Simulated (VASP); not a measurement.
# Band offsets on InAs (110), part 2 of 3

How do the bands of GaSb and InSb, strained to InAs, line up with those of InAs?

VASP 6.6.1, plane waves and PAW; the level of theory is named at each step.

So far. Step 3 (Bulk band edges, PBEsol): The run ends at a pressure of -0.02 GPa.

## 6. Relax the partner on the substrate's cell, PBEsol

Level of this step: PBEsol; plane waves and PAW (Ga_d, Sb); invented cell (VASP).

One member in full, GaSb: held to the substrate's in-plane cell, its height is moved until the normal stress is near zero, five times at most.

This step took 4 runs, each at a new trial strain with the atoms of the one before; the last is shown.

Level: PBEsol; plane waves and PAW (Ga_d, Sb); cell typed or built by script.

System, named by how it was started: GaSb. It takes space group Imm2 (No. 44, orthorhombic). Conventional cell: a = 4.316 Å, b = 4.337 Å, c = 6.071 Å, α = 90.00°, β = 90.00°, γ = 90.00°. Nearest to Ga lie 4 Sb at 2.64 Å. Nearest to Sb lie 4 Ga at 2.64 Å. Farther neighbours are not listed.

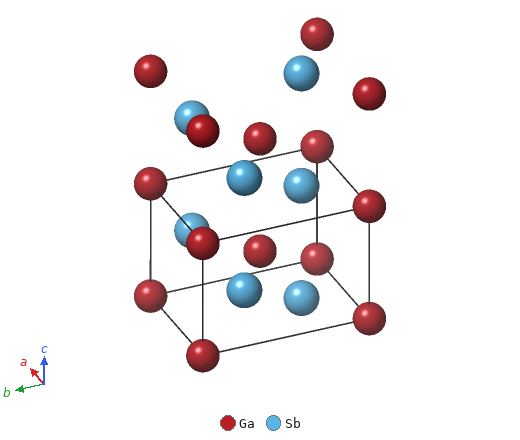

The cell at the end of this step (gallium red, antimony blue). 1×1×2 cells are drawn. Some periodic images of atoms are drawn too.

Input file INCAR:

```
SYSTEM = GaSb
PREC = Accurate
ENCUT = 420
EDIFF = 1E-07
NELM = 120
ISMEAR = 0
SIGMA = 0.02
LREAL = .FALSE.
ALGO = Normal
GGA = PS
NBANDS = 24
LORBIT = 11
LWAVE = .FALSE.
LCHARG = .FALSE.
KPAR = 8
IBRION = 1
NSW = 25
ISIF = 2
EDIFFG = -0.004
POTIM = 0.3
```

Input file POSCAR:

```
GaSb
1.0
    4.3159775000      0.0000000000      0.0000000000
    0.0000000000      6.0712186970      0.0000000000
    0.0000000000      0.0000000000      4.3367206770
Ga Sb
2 2
Direct
    0.0000000000      0.9996633877      0.0000000000
    0.5000000000      0.4996633877      0.5000000000
    0.5000000000      0.2503366123      0.0000000000
    0.0000000000      0.7503366123      0.5000000000
```

Input file KPOINTS:

```
Automatic mesh
0
Gamma
6 5 6
0 0 0
```

Potentials, in the order of the species: Ga_d and Sb (PBE family, release 64).

Launch:

```
$ mpirun -np 8 vasp_std
```

What it wrote:

```text
[banner, memory and clock lines left out]
running    8 mpi-ranks, on    1 nodes
[...]
[... a notice as in an earlier step ...]

 [... a notice as in an earlier step ...]

 LDA part: xc-table for (Slater+PW92), standard interpolation
 POSCAR, INCAR and KPOINTS ok, starting setup
[...]
entering main loop
       N       E                     dE             d eps       ncg     rms          rms(c)
DAV:   1     0.206000151172E+03    0.20600E+03   -0.15225E+04  2320   0.167E+03
DAV:   2     0.364014555762E+01   -0.20236E+03   -0.19712E+03  2616   0.385E+02
DAV:   3    -0.160196578621E+02   -0.19660E+02   -0.19529E+02  2848   0.105E+02
DAV:   4    -0.164767556458E+02   -0.45710E+00   -0.45690E+00  2640   0.183E+01
[...]
DAV:  11    -0.162845436678E+02   -0.18842E-04   -0.42925E-05  3288   0.492E-02    0.383E-03
DAV:  12    -0.162845458276E+02   -0.21598E-05   -0.40619E-06  2808   0.118E-02    0.148E-03
DAV:  13    -0.162845458447E+02   -0.17083E-07   -0.24805E-07  2192   0.564E-03
   1 F= -.16284546E+02 E0= -.16284503E+02  d E =-.162845E+02
 BRION: g(F)=  0.306E-06 g(S)=  0.000E+00
 reached required accuracy - stopping structural energy minimisation
```

Elapsed: 7.2 s, on 8 MPI ranks of AMD EPYC 9R45, shared host; peak memory 1.8 GiB.

Parts of OUTCAR (step 6):

```text
  Total        0.2398837      0.1581530     -0.0081150      0.0000000      0.0000000      0.0000000
  in kB        3.3821652      2.2298293     -0.1144155      0.0000000      0.0000000      0.0000000
  external PRESSURE =       1.8325263 kB  Pullay stress =       0.0000000 kB

 POSITION                                       TOTAL-FORCE (eV/Angst)
 -----------------------------------------------------------------------------------
      0.00000      6.06918      0.00000         0.000000     -0.001627      0.000000
      2.15799      3.03357      2.16836        -0.000000     -0.001627      0.000000
      2.15799      1.51985      0.00000         0.000000      0.001627     -0.000000
      0.00000      4.55546      2.16836         0.000000      0.001627     -0.000000
 -----------------------------------------------------------------------------------
    total drift:                                0.000000      0.001422     -0.000006

  FREE ENERGIE OF THE ION-ELECTRON SYSTEM (eV)
  ---------------------------------------------------
  free  energy   TOTEN  =       -16.2845458447 eV

  energy  without entropy=      -16.2844602661  energy(sigma->0) =      -16.28450306

[... 1 part as in an earlier step ...]

[... 3 further parts left out ...]
[key lines of the parts left out:]
E-fermi :   4.8453
```

This run gave:

| Item | Value |
| --- | --- |
| energy(sigma→0) of the program | -16.2845 eV |
| stress, compression positive | xx, yy, zz 0.34, 0.22, -0.01 GPa |
| ionic steps | 1 |

## 7. Bulk band edges, PBEsol

A bulk run places the partner's levels against the mean potential at its cores.

Level: PBEsol; plane waves and PAW (Ga_d, Sb); cell typed or built by script.

Input file INCAR:

```
SYSTEM = GaSb
PREC = Accurate
ENCUT = 420
EDIFF = 1E-06
NELM = 100
ISMEAR = 0
SIGMA = 0.02
LREAL = .FALSE.
ALGO = Normal
GGA = PS
NBANDS = 23
LWAVE = .FALSE.
LCHARG = .FALSE.
KPAR = 8
```

POSCAR is that of step 6.

KPOINTS is that of step 6.

Input file KPOINTS_OPT:

```
Line mode
6
Line-mode
Reciprocal
  0.00000000   0.65000000   0.00000000
  0.00000000   1.00000000   0.00000000

  0.32500000   0.00000000   0.32500000
  0.50000000   0.00000000   0.50000000

  0.00000000   0.50000000   0.50000000
  0.50000000   0.50000000   0.00000000
```

Launch:

```
$ mpirun -np 8 vasp_std
```

What it wrote:

```text
[... set-up lines as in an earlier step ...]
 entering main loop
       N       E                     dE             d eps       ncg     rms          rms(c)
DAV:   1     0.203609990820E+03    0.20361E+03   -0.15211E+04  2248   0.172E+03
DAV:   2     0.325195557256E+01   -0.20036E+03   -0.19624E+03  2474   0.386E+02
DAV:   3    -0.159951019855E+02   -0.19247E+02   -0.19083E+02  2607   0.107E+02
DAV:   4    -0.164756932904E+02   -0.48059E+00   -0.48015E+00  2618   0.189E+01
[...]
DAV:  11    -0.162845438613E+02   -0.18916E-04   -0.40562E-05  3315   0.462E-02    0.385E-03
DAV:  12    -0.162845458332E+02   -0.19719E-05   -0.35006E-06  2273   0.108E-02    0.180E-03
DAV:  13    -0.162845458425E+02   -0.92914E-08   -0.27067E-07  1720   0.672E-03
   1 F= -.16284546E+02 E0= -.16284503E+02  d E =-.855794E-04
 Start KPOINTS_OPT (optional k-point list driver)
k-point batch [1-18\18]
       N       E                     dE             ncg
DAV:   1     0.276453801669E+04   -0.10736E+05      828
DAV:   2    -0.821013864112E+03   -0.35856E+04      926
DAV:   3    -0.118339383309E+04   -0.36238E+03      947
DAV:   4    -0.119314666063E+04   -0.97528E+01      955
DAV:   5    -0.119345508533E+04   -0.30842E+00     1107
DAV:   6    -0.119347061025E+04   -0.15525E-01     1147
DAV:   7    -0.119347079807E+04   -0.18781E-03     1158
DAV:   8    -0.119347080064E+04   -0.25737E-05      761
DAV:   9    -0.119347080094E+04   -0.30243E-06      708
```

It took 8.6 s on 8 MPI ranks; peak memory 2.2 GiB.

From OUTCAR (step 7):

```text
  Total        0.2420082      0.1602878     -0.0059853      0.0000000      0.0000000      0.0000000
  in kB        3.4121187      2.2599279     -0.0843882      0.0000000      0.0000000      0.0000000
  external PRESSURE =       1.8625528 kB  Pullay stress =       0.0000000 kB

 POSITION                                       TOTAL-FORCE (eV/Angst)
 -----------------------------------------------------------------------------------
      0.00000      6.06918      0.00000        -0.000000     -0.001623      0.000000
      2.15799      3.03357      2.16836        -0.000000     -0.001623      0.000000
      2.15799      1.51985      0.00000         0.000000      0.001623      0.000000
      0.00000      4.55546      2.16836         0.000000      0.001623      0.000000
 -----------------------------------------------------------------------------------
    total drift:                                0.000000      0.001424     -0.000006

  FREE ENERGIE OF THE ION-ELECTRON SYSTEM (eV)
  ---------------------------------------------------
  free  energy   TOTEN  =       -16.2845458425 eV

  energy  without entropy=      -16.2844602631  energy(sigma->0) =      -16.28450305

[... 1 part as in an earlier step ...]

[... 2 further parts left out ...]
[key lines of the parts left out:]
E-fermi :   4.8453
```

This run gave:

```
energy(sigma→0) of the program : -16.2845 eV
stress, compression positive   : xx, yy, zz 0.34, 0.23, -0.01 GPa
```

The run ends at a pressure of 0.19 GPa, with forces up to 0.0016 eV/Å.

## 8. Bulk band edges, HSE06

At this level only the shift of the partner's edges against the mean potential of the cell is used.

Level: HSE06; plane waves and PAW (Ga_d, Sb); cell typed or built by script.

INCAR, as its differences from that of step 7:

```diff
@@ -9,6 +9,11 @@
 ALGO = Normal
-GGA = PS
+LHFCALC = .TRUE.
+AEXX = 0.25
+GGA = PE
+HFSCREEN = 0.2
+LASPH = .TRUE.
 NBANDS = 23
+PRECFOCK = Fast
 LWAVE = .FALSE.
 LCHARG = .FALSE.
-KPAR = 8
+KPAR = 2
```

POSCAR is that of step 7.

Input file KPOINTS:

```
Automatic mesh
0
Gamma
3 3 3
0 0 0
```

KPOINTS_OPT is that of step 7.

Launch:

```
$ mpirun -np 8 vasp_std
```

What it wrote:

```text
[banner, memory and clock lines left out]
running    8 mpi-ranks, on    1 nodes
[...]
[... a notice as in an earlier step ...]

 LDA part: xc-table for (Slater+PW92), standard interpolation
 [... a notice as in an earlier step ...]

 found WAVECAR, reading the header
  number of bands has changed, file:    23 present:    24
  trying to continue reading WAVECAR, but it might fail
 POSCAR, INCAR and KPOINTS ok, starting setup
[...]
reading WAVECAR
 random initialization beyond band           23
 the WAVECAR file was read successfully
 initial charge from wavefunction
 entering main loop
       N       E                     dE             d eps       ncg     rms          rms(c)
DAV:   1    -0.175414878712E+02   -0.17541E+02   -0.51473E+00   448   0.222E+01    0.254E+01
DAV:   2    -0.175646378932E+02   -0.23150E-01   -0.32091E-01   456   0.573E+00    0.174E+01
DAV:   3    -0.175602627387E+02    0.43752E-02   -0.29833E-02   568   0.190E+00    0.110E+01
[...]
DAV:  14    -0.175582465993E+02   -0.70613E-06   -0.14437E-07   288   0.613E-03
   1 F= -.17558247E+02 E0= -.17558247E+02  d E =-.158622E-11
 Start KPOINTS_OPT (optional k-point list driver)
k-point batch [1-8\18]
       N       E                     dE             ncg
DAV:   1     0.507074569347E+02   -0.24797E+04      400
DAV:   2    -0.192583394698E+04   -0.19765E+04      424
DAV:   3    -0.213197771924E+04   -0.20614E+03      480
DAV:   4    -0.214213117800E+04   -0.10153E+02      416
DAV:   5    -0.214234983870E+04   -0.21866E+00      576
DAV:   6    -0.214235583983E+04   -0.60011E-02      528
DAV:   7    -0.214235596025E+04   -0.12042E-03      536
DAV:   8    -0.214235596293E+04   -0.26795E-05      352
DAV:   9    -0.214235596315E+04   -0.21927E-06      288
[...]
k-point batch [17-18\18]
       N       E                     dE             ncg
DAV:   1     0.545152496525E+04   -0.15549E+04       96
DAV:   2     0.494576800579E+04   -0.50576E+03      104
DAV:   3     0.489203302867E+04   -0.53735E+02      112
DAV:   4     0.488999399960E+04   -0.20390E+01      104
DAV:   5     0.488994330278E+04   -0.50697E-01      128
DAV:   6     0.488994119391E+04   -0.21089E-02      128
DAV:   7     0.488994115671E+04   -0.37192E-04      136
DAV:   8     0.488994115590E+04   -0.81819E-06       96
```

Wall time 84 s (8 MPI ranks); peak memory 1.9 GiB; 11 min of CPU time.

From OUTCAR (step 8):

```text
 POSITION                                       TOTAL-FORCE (eV/Angst)
 -----------------------------------------------------------------------------------
      0.00000      6.06918      0.00000        -0.000000      0.000662      0.000000
      2.15799      3.03357      2.16836         0.000000      0.000662      0.000000
      2.15799      1.51985      0.00000        -0.000000     -0.000662      0.000000
      0.00000      4.55546      2.16836        -0.000000     -0.000662      0.000000
 -----------------------------------------------------------------------------------
    total drift:                               -0.000008      0.001029      0.000005

  FREE ENERGIE OF THE ION-ELECTRON SYSTEM (eV)
  ---------------------------------------------------
  free  energy   TOTEN  =       -17.5582465993 eV

  energy  without entropy=      -17.5582465993  energy(sigma->0) =      -17.55824660

[... 1 part as in an earlier step ...]

[... 2 further parts left out ...]
[key lines of the parts left out:]
E-fermi :   4.6977
```

Read from the output:

| Quantity | Value |
| --- | --- |
| energy(sigma→0) of the program | -17.5582 eV |

## 9. Bulk band edges, HSE06 with spin-orbit coupling

At this level only the shift of the partner's edges against the mean potential of the cell is used.

Level: HSE06, spin-orbit coupling; plane waves and PAW (Ga_d, Sb); cell typed or built by script.

INCAR, as its differences from that of step 8:

```diff
@@ -14,3 +14,7 @@
 LASPH = .TRUE.
-NBANDS = 23
+LNONCOLLINEAR = .TRUE.
+MAGMOM = 0 0 0 0 0 0 0 0 0 0 0 0
+NBANDS = 46
+GGA_COMPAT = .FALSE.
+LSORBIT = .TRUE.
 PRECFOCK = Fast
```

POSCAR is that of step 8.

KPOINTS is that of step 8.

KPOINTS_OPT is that of step 8.

Launch:

```
$ mpirun -np 8 vasp_ncl
```

What it wrote:

```text
[banner, memory and clock lines left out]
running    8 mpi-ranks, on    1 nodes
[...]
[... a notice as in an earlier step ...]

 LDA part: xc-table for (Slater+PW92), standard interpolation
 [... a notice as in an earlier step ...]

 found WAVECAR, reading the header
  number of bands has changed, file:    46 present:    48
  trying to continue reading WAVECAR, but it might fail
 POSCAR, INCAR and KPOINTS ok, starting setup
[...]
reading WAVECAR
 random initialization beyond band           46
 the WAVECAR file was read successfully
 initial charge from wavefunction
 entering main loop
       N       E                     dE             d eps       ncg     rms          rms(c)
DAV:   1    -0.176511853539E+02   -0.17651E+02   -0.53069E+00  1504   0.221E+01    0.261E+01
DAV:   2    -0.176861699774E+02   -0.34985E-01   -0.34285E-01  1400   0.585E+00    0.173E+01
DAV:   3    -0.176825015807E+02    0.36684E-02   -0.33567E-02  1680   0.194E+00    0.109E+01
[...]
1 F= -.17680765E+02 E0= -.17680765E+02  d E =-.162942E-19  mag=     0.0000    -0.0000     0.0000
 Start KPOINTS_OPT (optional k-point list driver)
k-point batch [1-12\18]
       N       E                     dE             ncg
DAV:   1     0.874330084423E+03   -0.51938E+04     1296
DAV:   2    -0.270706824875E+04   -0.35814E+04     1248
DAV:   3    -0.322987358270E+04   -0.52281E+03     1296
DAV:   4    -0.326562600222E+04   -0.35752E+02     1360
DAV:   5    -0.326687760354E+04   -0.12516E+01     1536
DAV:   6    -0.326692213466E+04   -0.44531E-01     1704
DAV:   7    -0.326692314324E+04   -0.10086E-02     1648
DAV:   8    -0.326692316654E+04   -0.23301E-04     1608
DAV:   9    -0.326692316716E+04   -0.62322E-06      848
k-point batch [13-18\18]
       N       E                     dE             ncg
DAV:   1     0.605428442804E+04   -0.42570E+04      616
DAV:   2     0.432360497079E+04   -0.17307E+04      624
DAV:   3     0.406149889251E+04   -0.26211E+03      648
DAV:   4     0.404344109982E+04   -0.18058E+02      704
DAV:   5     0.404285068044E+04   -0.59042E+00      792
DAV:   6     0.404283471010E+04   -0.15970E-01      840
DAV:   7     0.404283437801E+04   -0.33209E-03      808
DAV:   8     0.404283436996E+04   -0.80482E-05      808
DAV:   9     0.404283436972E+04   -0.24735E-06      416
```

Wall time 9 min (8 MPI ranks); peak memory 2.9 GiB; 72 min of CPU time.

OUTCAR, selected parts (step 9):

```text
 POSITION                                       TOTAL-FORCE (eV/Angst)
 -----------------------------------------------------------------------------------
      0.00000      6.06918      0.00000         0.000000      0.000602     -0.000000
      2.15799      3.03357      2.16836         0.000000      0.000602      0.000000
      2.15799      1.51985      0.00000         0.000000     -0.000602     -0.000000
      0.00000      4.55546      2.16836         0.000000     -0.000602     -0.000000
 -----------------------------------------------------------------------------------
    total drift:                               -0.000000      0.000990     -0.000001

  FREE ENERGIE OF THE ION-ELECTRON SYSTEM (eV)
  ---------------------------------------------------
  free  energy   TOTEN  =       -17.6807648865 eV

  energy  without entropy=      -17.6807648865  energy(sigma->0) =      -17.68076489

[... 1 part as in an earlier step ...]

[... 2 further parts left out ...]
[key lines of the parts left out:]
E-fermi :   4.9298
```

This run gave:

```
energy(sigma→0) of the program : -17.6808 eV
```

(Part 2 of 3 ends here.)

[Lines on the potential files, build, host, timing and source positions are cut from VASP's logs without a mark.]

[Logs are printed without paths, hosts, clocks, repeated set-up lines and the standing remarks that a program may print on its own settings, such as how far it seeks lower states.]

[Hosts, paths, dates, database ids (printed as entryN), source tags and the programs' standing remarks are cut or masked in the printed files.]

[In band tables of VASP the shares of atoms and orbitals are scaled to a sum of 1 inside the atoms' spheres.]
